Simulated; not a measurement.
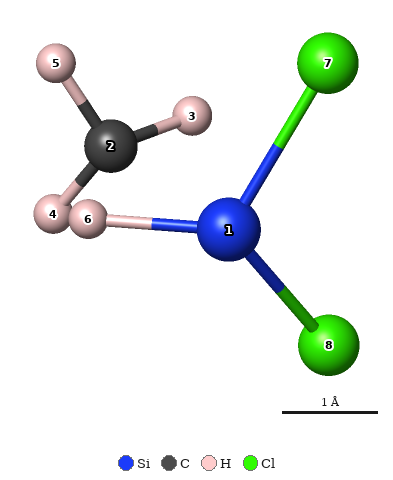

The starting structure (ball-and-stick view, seen at a tilt; atoms are numbered from 1 in the order of the input). Bond lengths as drawn: Cl–Si 2.07 Å, C–H 1.09 to 1.10 Å and H–Si 1.50 Å.

CH₄Cl₂Si: molecular dynamics (part 1 of 2)

System: CH₄Cl₂Si.
Method: RKS PBE0-D4/6-31G*.

It belongs to a series of runs on one base structure; here: dynamics from the highest image of the converged band. Figures and captions count atoms from 1; the log counts them from 0 in places.

Input file:
```yaml
crystal:
  periodic: [false, false, false]
  atoms:
    - { symbol: Si, position_ang: [0.325579, 0.026906, -0.463319] }
    - { symbol: C, position_ang: [0.979377, 0.005688, 1.636475] }
    - { symbol: H, position_ang: [-0.035653, -0.092534, 2.037935] }
    - { symbol: H, position_ang: [1.577219, -0.861771, 1.926081] }
    - { symbol: H, position_ang: [1.425858, 0.942333, 1.978118] }
    - { symbol: H, position_ang: [1.666885, 0.093871, 0.199588] }
    - { symbol: Cl, position_ang: [-0.946519, 1.634708, -0.194432] }
    - { symbol: Cl, position_ang: [-0.721147, -1.749201, -0.304548] }
basis:
  gaussian: { orbitals: "6-31G*" }
hamiltonian:
  xc: pbe0
  dispersion: d4
md:
  timestep: 0.5
  n_steps: 109
  ensemble: nve
  temperature: 100.0
  initial_velocities: maxwell_boltzmann
  seed: 4811
```

Run on 1 thread of Arm Neoverse V1, 24 GiB of memory available, shared host.

Run as:
```bash
dft run input.yaml --threads 1 --pin off --max-ram 2048MiB --backend cpu --events-out ev --progress --plain --runs-dir out
```

What the program printed:
```
Engine: dft, aarch64-unknown-linux-gnu
Functional definition: PBE0
  parameter a = 0.25
  parameter kappa = 0.804
  parameter beta = 0.06672455060314922
  exchange = (1 - a)*pbe_x(kappa = kappa, mu = beta*pi^2/3) + a*exact_x
  correlation = pbe_c(beta = beta)
852 factors; integrals over basis functions are off by at most 6.2e-4 eV
mean field evaluation 1: about -34006.2063 eV, gradient 4.0e1 eV
mean field evaluation 2: about -33999.3261 eV, gradient 5.8e1 eV
mean field evaluation 4: about -34010.4166 eV, gradient 3.2e0 eV
mean field evaluation 8: about -34010.4711 eV, gradient 5.3e-2 eV
mean field -34010.47113830 eV, -1249.8617612070 hartree, gradient 5.6e-5 eV, S^2 0.000000; 0 other end points of the search recorded, 0 dependent functions left out
the calculation of the forces begins
reference -34010.47115940 eV, -1249.8617619828 hartree; 29, 29 occupied and 51, 51 virtual orbitals, 852 factors
md step     0: t =     0.00 fs  T =   100.0 K  F+E_penalty+E_count = -34010.65549089 eV  E_kin = 0.077556 eV  conserved = -34010.57793490 eV  (25 SCF iters)
these checks for a lower state are left out or cut short: starts, cluster_reference, orbital_swaps, neighbouring_geometries, increment
852 factors; integrals over basis functions are off by at most 6.2e-4 eV
mean field evaluation 16: about -34010.4461 eV, gradient 5.4e-1 eV
mean field -34010.46801638 eV, -1249.8616464787 hartree, gradient 8.1e-6 eV, S^2 0.000000; 0 other end points of the search recorded, 0 dependent functions left out
the calculation of the forces begins
reference -34010.46803748 eV, -1249.8616472543 hartree; 29, 29 occupied and 51, 51 virtual orbitals, 852 factors
md step     1: t =     0.50 fs  T =    96.0 K  F+E_penalty+E_count = -34010.65230541 eV  E_kin = 0.074419 eV  conserved = -34010.57788679 eV  (24 SCF iters)
[... from here on the SCF iterations and repeated set-up lines of each step are left out, up to the last step ...]
md step     2: t =     1.00 fs  T =    85.0 K  F+E_penalty+E_count = -34010.64364248 eV  E_kin = 0.065930 eV  conserved = -34010.57771239 eV  (24 SCF iters)
md step     3: t =     1.50 fs  T =    70.7 K  F+E_penalty+E_count = -34010.63229171 eV  E_kin = 0.054823 eV  conserved = -34010.57746848 eV  (25 SCF iters)
md step     4: t =     2.00 fs  T =    57.8 K  F+E_penalty+E_count = -34010.62208295 eV  E_kin = 0.044832 eV  conserved = -34010.57725089 eV  (24 SCF iters)
md step     5: t =     2.50 fs  T =    50.6 K  F+E_penalty+E_count = -34010.61640272 eV  E_kin = 0.039250 eV  conserved = -34010.57715312 eV  (24 SCF iters)
md step     6: t =     3.00 fs  T =    51.0 K  F+E_penalty+E_count = -34010.61676733 eV  E_kin = 0.039550 eV  conserved = -34010.57721752 eV  (24 SCF iters)
md step     7: t =     3.50 fs  T =    57.7 K  F+E_penalty+E_count = -34010.62218329 eV  E_kin = 0.044772 eV  conserved = -34010.57741090 eV  (24 SCF iters)
md step     8: t =     4.00 fs  T =    67.1 K  F+E_penalty+E_count = -34010.62964784 eV  E_kin = 0.052004 eV  conserved = -34010.57764413 eV  (24 SCF iters)
md step     9: t =     4.50 fs  T =    74.4 K  F+E_penalty+E_count = -34010.63550544 eV  E_kin = 0.057686 eV  conserved = -34010.57781985 eV  (24 SCF iters)
md step    10: t =     5.00 fs  T =    76.2 K  F+E_penalty+E_count = -34010.63695162 eV  E_kin = 0.059076 eV  conserved = -34010.57787606 eV  (24 SCF iters)
md step    11: t =     5.50 fs  T =    71.2 K  F+E_penalty+E_count = -34010.63301769 eV  E_kin = 0.055214 eV  conserved = -34010.57780375 eV  (25 SCF iters)
md step    12: t =     6.00 fs  T =    60.7 K  F+E_penalty+E_count = -34010.62474405 eV  E_kin = 0.047105 eV  conserved = -34010.57763889 eV  (24 SCF iters)
md step    13: t =     6.50 fs  T =    48.0 K  F+E_penalty+E_count = -34010.61464407 eV  E_kin = 0.037202 eV  conserved = -34010.57744222 eV  (24 SCF iters)
md step    14: t =     7.00 fs  T =    36.7 K  F+E_penalty+E_count = -34010.60577102 eV  E_kin = 0.028496 eV  conserved = -34010.57727487 eV  (24 SCF iters)
md step    15: t =     7.50 fs  T =    30.4 K  F+E_penalty+E_count = -34010.60074324 eV  E_kin = 0.023559 eV  conserved = -34010.57718399 eV  (24 SCF iters)
md step    16: t =     8.00 fs  T =    30.7 K  F+E_penalty+E_count = -34010.60099145 eV  E_kin = 0.023799 eV  conserved = -34010.57719197 eV  (24 SCF iters)
md step    17: t =     8.50 fs  T =    37.5 K  F+E_penalty+E_count = -34010.60639386 eV  E_kin = 0.029100 eV  conserved = -34010.57729413 eV  (24 SCF iters)
md step    18: t =     9.00 fs  T =    48.8 K  F+E_penalty+E_count = -34010.61534619 eV  E_kin = 0.037885 eV  conserved = -34010.57746161 eV  (24 SCF iters)
md step    19: t =     9.50 fs  T =    61.3 K  F+E_penalty+E_count = -34010.62522319 eV  E_kin = 0.047576 eV  conserved = -34010.57764738 eV  (24 SCF iters)
md step    20: t =    10.00 fs  T =    71.3 K  F+E_penalty+E_count = -34010.63312830 eV  E_kin = 0.055332 eV  conserved = -34010.57779680 eV  (27 SCF iters)
md step    21: t =    10.50 fs  T =    76.0 K  F+E_penalty+E_count = -34010.63677192 eV  E_kin = 0.058914 eV  conserved = -34010.57785752 eV  (24 SCF iters)
md step    22: t =    11.00 fs  T =    74.1 K  F+E_penalty+E_count = -34010.63528106 eV  E_kin = 0.057483 eV  conserved = -34010.57779843 eV  (25 SCF iters)
md step    23: t =    11.50 fs  T =    67.1 K  F+E_penalty+E_count = -34010.62966937 eV  E_kin = 0.052044 eV  conserved = -34010.57762542 eV  (24 SCF iters)
md step    24: t =    12.00 fs  T =    58.4 K  F+E_penalty+E_count = -34010.62271105 eV  E_kin = 0.045321 eV  conserved = -34010.57739032 eV  (25 SCF iters)
md step    25: t =    12.50 fs  T =    52.8 K  F+E_penalty+E_count = -34010.61810610 eV  E_kin = 0.040927 eV  conserved = -34010.57717918 eV  (24 SCF iters)
md step    26: t =    13.00 fs  T =    54.3 K  F+E_penalty+E_count = -34010.61915099 eV  E_kin = 0.042077 eV  conserved = -34010.57707448 eV  (24 SCF iters)
md step    27: t =    13.50 fs  T =    64.9 K  F+E_penalty+E_count = -34010.62748335 eV  E_kin = 0.050372 eV  conserved = -34010.57711143 eV  (24 SCF iters)
md step    28: t =    14.00 fs  T =    84.2 K  F+E_penalty+E_count = -34010.64255134 eV  E_kin = 0.065294 eV  conserved = -34010.57725712 eV  (26 SCF iters)
md step    29: t =    14.50 fs  T =   109.2 K  F+E_penalty+E_count = -34010.66211853 eV  E_kin = 0.084691 eV  conserved = -34010.57742764 eV  (26 SCF iters)
md step    30: t =    15.00 fs  T =   136.7 K  F+E_penalty+E_count = -34010.68354769 eV  E_kin = 0.106016 eV  conserved = -34010.57753214 eV  (28 SCF iters)
md step    31: t =    15.50 fs  T =   164.6 K  F+E_penalty+E_count = -34010.70520802 eV  E_kin = 0.127693 eV  conserved = -34010.57751455 eV  (29 SCF iters)
md step    32: t =    16.00 fs  T =   193.4 K  F+E_penalty+E_count = -34010.72737016 eV  E_kin = 0.149997 eV  conserved = -34010.57737324 eV  (30 SCF iters)
md step    33: t =    16.50 fs  T =   225.8 K  F+E_penalty+E_count = -34010.75227776 eV  E_kin = 0.175122 eV  conserved = -34010.57715597 eV  (30 SCF iters)
md step    34: t =    17.00 fs  T =   266.3 K  F+E_penalty+E_count = -34010.78344890 eV  E_kin = 0.206504 eV  conserved = -34010.57694540 eV  (30 SCF iters)
md step    35: t =    17.50 fs  T =   319.3 K  F+E_penalty+E_count = -34010.82444796 eV  E_kin = 0.247607 eV  conserved = -34010.57684102 eV  (30 SCF iters)
md step    36: t =    18.00 fs  T =   387.4 K  F+E_penalty+E_count = -34010.87739607 eV  E_kin = 0.300446 eV  conserved = -34010.57695015 eV  (29 SCF iters)
md step    37: t =    18.50 fs  T =   469.4 K  F+E_penalty+E_count = -34010.94140895 eV  E_kin = 0.364031 eV  conserved = -34010.57737837 eV  (30 SCF iters, 3 dispersion substeps)
md step    38: t =    19.00 fs  T =   558.3 K  F+E_penalty+E_count = -34011.01117056 eV  E_kin = 0.432979 eV  conserved = -34010.57819163 eV  (29 SCF iters, 3 dispersion substeps)
md step    39: t =    19.50 fs  T =   640.6 K  F+E_penalty+E_count = -34011.07619432 eV  E_kin = 0.496859 eV  conserved = -34010.57933541 eV  (29 SCF iters, 3 dispersion substeps)
md step    40: t =    20.00 fs  T =   698.2 K  F+E_penalty+E_count = -34011.12201700 eV  E_kin = 0.541521 eV  conserved = -34010.58049566 eV  (25 SCF iters, 3 dispersion substeps)
md step    41: t =    20.50 fs  T =   714.6 K  F+E_penalty+E_count = -34011.13521258 eV  E_kin = 0.554197 eV  conserved = -34010.58101548 eV  (29 SCF iters, 3 dispersion substeps)
md step    42: t =    21.00 fs  T =   687.1 K  F+E_penalty+E_count = -34011.11302412 eV  E_kin = 0.532882 eV  conserved = -34010.58014217 eV  (28 SCF iters, 3 dispersion substeps)
md step    43: t =    21.50 fs  T =   639.0 K  F+E_penalty+E_count = -34011.07341962 eV  E_kin = 0.495609 eV  conserved = -34010.57781063 eV  (28 SCF iters, 3 dispersion substeps)
md step    44: t =    22.00 fs  T =   617.5 K  F+E_penalty+E_count = -34011.05429705 eV  E_kin = 0.478932 eV  conserved = -34010.57536524 eV  (28 SCF iters, 3 dispersion substeps)
md step    45: t =    22.50 fs  T =   668.2 K  F+E_penalty+E_count = -34011.09298167 eV  E_kin = 0.518209 eV  conserved = -34010.57477222 eV  (28 SCF iters, 3 dispersion substeps)
md step    46: t =    23.00 fs  T =   801.8 K  F+E_penalty+E_count = -34011.19833614 eV  E_kin = 0.621816 eV  conserved = -34010.57652006 eV  (28 SCF iters, 3 dispersion substeps)
md step    47: t =    23.50 fs  T =   986.1 K  F+E_penalty+E_count = -34011.34390379 eV  E_kin = 0.764797 eV  conserved = -34010.57910713 eV  (28 SCF iters, 3 dispersion substeps)
md step    48: t =    24.00 fs  T =  1170.8 K  F+E_penalty+E_count = -34011.48891867 eV  E_kin = 0.908041 eV  conserved = -34010.58087794 eV  (28 SCF iters, 3 dispersion substeps)
md step    49: t =    24.50 fs  T =  1317.1 K  F+E_penalty+E_count = -34011.60285787 eV  E_kin = 1.021473 eV  conserved = -34010.58138511 eV  (28 SCF iters, 3 dispersion substeps)
md step    50: t =    25.00 fs  T =  1409.0 K  F+E_penalty+E_count = -34011.67382413 eV  E_kin = 1.092787 eV  conserved = -34010.58103738 eV  (27 SCF iters, 3 dispersion substeps)
md step    51: t =    25.50 fs  T =  1448.7 K  F+E_penalty+E_count = -34011.70389737 eV  E_kin = 1.123575 eV  conserved = -34010.58032248 eV  (28 SCF iters, 3 dispersion substeps)
md step    52: t =    26.00 fs  T =  1447.5 K  F+E_penalty+E_count = -34011.70216046 eV  E_kin = 1.122657 eV  conserved = -34010.57950370 eV  (28 SCF iters, 3 dispersion substeps)
md step    53: t =    26.50 fs  T =  1420.5 K  F+E_penalty+E_count = -34011.68040130 eV  E_kin = 1.101719 eV  conserved = -34010.57868204 eV  (28 SCF iters, 3 dispersion substeps)
md step    54: t =    27.00 fs  T =  1383.8 K  F+E_penalty+E_count = -34011.65113376 eV  E_kin = 1.073220 eV  conserved = -34010.57791352 eV  (28 SCF iters, 3 dispersion substeps)
md step    55: t =    27.50 fs  T =  1352.8 K  F+E_penalty+E_count = -34011.62641272 eV  E_kin = 1.049157 eV  conserved = -34010.57725611 eV  (28 SCF iters, 3 dispersion substeps)
md step    56: t =    28.00 fs  T =  1340.9 K  F+E_penalty+E_count = -34011.61672673 eV  E_kin = 1.039958 eV  conserved = -34010.57676858 eV  (28 SCF iters, 3 dispersion substeps)
md step    57: t =    28.50 fs  T =  1358.3 K  F+E_penalty+E_count = -34011.62996046 eV  E_kin = 1.053463 eV  conserved = -34010.57649768 eV  (28 SCF iters, 3 dispersion substeps)
md step    58: t =    29.00 fs  T =  1410.7 K  F+E_penalty+E_count = -34011.67057481 eV  E_kin = 1.094099 eV  conserved = -34010.57647626 eV  (25 SCF iters, 3 dispersion substeps)
md step    59: t =    29.50 fs  T =  1498.6 K  F+E_penalty+E_count = -34011.73896557 eV  E_kin = 1.162228 eV  conserved = -34010.57673781 eV  (28 SCF iters, 3 dispersion substeps)
md step    60: t =    30.00 fs  T =  1616.3 K  F+E_penalty+E_count = -34011.83089152 eV  E_kin = 1.253573 eV  conserved = -34010.57731838 eV  (28 SCF iters, 3 dispersion substeps)
md step    61: t =    30.50 fs  T =  1752.2 K  F+E_penalty+E_count = -34011.93716845 eV  E_kin = 1.358920 eV  conserved = -34010.57824832 eV  (28 SCF iters, 3 dispersion substeps)
md step    62: t =    31.00 fs  T =  1887.8 K  F+E_penalty+E_count = -34012.04360989 eV  E_kin = 1.464094 eV  conserved = -34010.57951563 eV  (28 SCF iters, 3 dispersion substeps)
md step    63: t =    31.50 fs  T =  1999.3 K  F+E_penalty+E_count = -34012.13154700 eV  E_kin = 1.550578 eV  conserved = -34010.58096912 eV  (28 SCF iters, 3 dispersion substeps)
md step    64: t =    32.00 fs  T =  2061.0 K  F+E_penalty+E_count = -34012.18058866 eV  E_kin = 1.598404 eV  conserved = -34010.58218418 eV  (27 SCF iters, 3 dispersion substeps)
md step    65: t =    32.50 fs  T =  2054.2 K  F+E_penalty+E_count = -34012.17552632 eV  E_kin = 1.593126 eV  conserved = -34010.58240029 eV  (28 SCF iters, 3 dispersion substeps)
md step    66: t =    33.00 fs  T =  1981.6 K  F+E_penalty+E_count = -34012.11766628 eV  E_kin = 1.536836 eV  conserved = -34010.58083069 eV  (28 SCF iters, 3 dispersion substeps)
md step    67: t =    33.50 fs  T =  1879.4 K  F+E_penalty+E_count = -34012.03517216 eV  E_kin = 1.457568 eV  conserved = -34010.57760423 eV  (27 SCF iters, 3 dispersion substeps)
md step    68: t =    34.00 fs  T =  1810.6 K  F+E_penalty+E_count = -34011.97885613 eV  E_kin = 1.404255 eV  conserved = -34010.57460073 eV  (28 SCF iters, 3 dispersion substeps)
md step    69: t =    34.50 fs  T =  1830.2 K  F+E_penalty+E_count = -34011.99370169 eV  E_kin = 1.419406 eV  conserved = -34010.57429572 eV  (28 SCF iters, 3 dispersion substeps)
md step    70: t =    35.00 fs  T =  1943.1 K  F+E_penalty+E_count = -34012.08402909 eV  E_kin = 1.507005 eV  conserved = -34010.57702398 eV  (28 SCF iters, 3 dispersion substeps)
md step    71: t =    35.50 fs  T =  2099.7 K  F+E_penalty+E_count = -34012.20899464 eV  E_kin = 1.628438 eV  conserved = -34010.58055615 eV  (28 SCF iters, 3 dispersion substeps)
md step    72: t =    36.00 fs  T =  2232.2 K  F+E_penalty+E_count = -34012.31388377 eV  E_kin = 1.731222 eV  conserved = -34010.58266191 eV  (28 SCF iters, 3 dispersion substeps)
md step    73: t =    36.50 fs  T =  2295.6 K  F+E_penalty+E_count = -34012.36314924 eV  E_kin = 1.780338 eV  conserved = -34010.58281154 eV  (28 SCF iters, 3 dispersion substeps)
md step    74: t =    37.00 fs  T =  2280.5 K  F+E_penalty+E_count = -34012.35033064 eV  E_kin = 1.768664 eV  conserved = -34010.58166651 eV  (28 SCF iters, 3 dispersion substeps)
md step    75: t =    37.50 fs  T =  2204.5 K  F+E_penalty+E_count = -34012.28977674 eV  E_kin = 1.709706 eV  conserved = -34010.58007099 eV  (28 SCF iters, 3 dispersion substeps)
md step    76: t =    38.00 fs  T =  2096.1 K  F+E_penalty+E_count = -34012.20427135 eV  E_kin = 1.625689 eV  conserved = -34010.57858281 eV  (25 SCF iters, 3 dispersion substeps)
md step    77: t =    38.50 fs  T =  1984.0 K  F+E_penalty+E_count = -34012.11616528 eV  E_kin = 1.538722 eV  conserved = -34010.57744369 eV  (28 SCF iters, 3 dispersion substeps)
md step    78: t =    39.00 fs  T =  1890.8 K  F+E_penalty+E_count = -34012.04311650 eV  E_kin = 1.466424 eV  conserved = -34010.57669272 eV  (28 SCF iters, 3 dispersion substeps)
md step    79: t =    39.50 fs  T =  1831.9 K  F+E_penalty+E_count = -34011.99701121 eV  E_kin = 1.420726 eV  conserved = -34010.57628495 eV  (28 SCF iters, 3 dispersion substeps)
md step    80: t =    40.00 fs  T =  1815.7 K  F+E_penalty+E_count = -34011.98434964 eV  E_kin = 1.408173 eV  conserved = -34010.57617640 eV  (28 SCF iters, 3 dispersion substeps)
md step    81: t =    40.50 fs  T =  1844.4 K  F+E_penalty+E_count = -34012.00679600 eV  E_kin = 1.430430 eV  conserved = -34010.57636553 eV  (28 SCF iters, 3 dispersion substeps)
md step    82: t =    41.00 fs  T =  1913.9 K  F+E_penalty+E_count = -34012.06120578 eV  E_kin = 1.484312 eV  conserved = -34010.57689352 eV  (28 SCF iters, 3 dispersion substeps)
md step    83: t =    41.50 fs  T =  2013.1 K  F+E_penalty+E_count = -34012.13908258 eV  E_kin = 1.561265 eV  conserved = -34010.57781731 eV  (28 SCF iters, 3 dispersion substeps)
md step    84: t =    42.00 fs  T =  2123.3 K  F+E_penalty+E_count = -34012.22593302 eV  E_kin = 1.646780 eV  conserved = -34010.57915262 eV  (28 SCF iters, 3 dispersion substeps)
md step    85: t =    42.50 fs  T =  2218.6 K  F+E_penalty+E_count = -34012.30144065 eV  E_kin = 1.720660 eV  conserved = -34010.58078021 eV  (28 SCF iters, 3 dispersion substeps)
md step    86: t =    43.00 fs  T =  2268.8 K  F+E_penalty+E_count = -34012.34191667 eV  E_kin = 1.759617 eV  conserved = -34010.58229974 eV  (29 SCF iters, 3 dispersion substeps)
md step    87: t =    43.50 fs  T =  2248.8 K  F+E_penalty+E_count = -34012.32703698 eV  E_kin = 1.744114 eV  conserved = -34010.58292306 eV  (28 SCF iters, 3 dispersion substeps)
md step    88: t =    44.00 fs  T =  2153.5 K  F+E_penalty+E_count = -34012.25190552 eV  E_kin = 1.670204 eV  conserved = -34010.58170145 eV  (29 SCF iters, 3 dispersion substeps)
md step    89: t =    44.50 fs  T =  2013.6 K  F+E_penalty+E_count = -34012.14011650 eV  E_kin = 1.561660 eV  conserved = -34010.57845676 eV  (28 SCF iters, 3 dispersion substeps)
md step    90: t =    45.00 fs  T =  1894.1 K  F+E_penalty+E_count = -34012.04391067 eV  E_kin = 1.469008 eV  conserved = -34010.57490257 eV  (28 SCF iters, 3 dispersion substeps)
```

The PBE0-D4/6-31G* dynamics run behind this (8 atoms in its input) needed 7.4 min (wall time) on one thread of Arm Neoverse V1. The machine was shared, and the program was a development build.
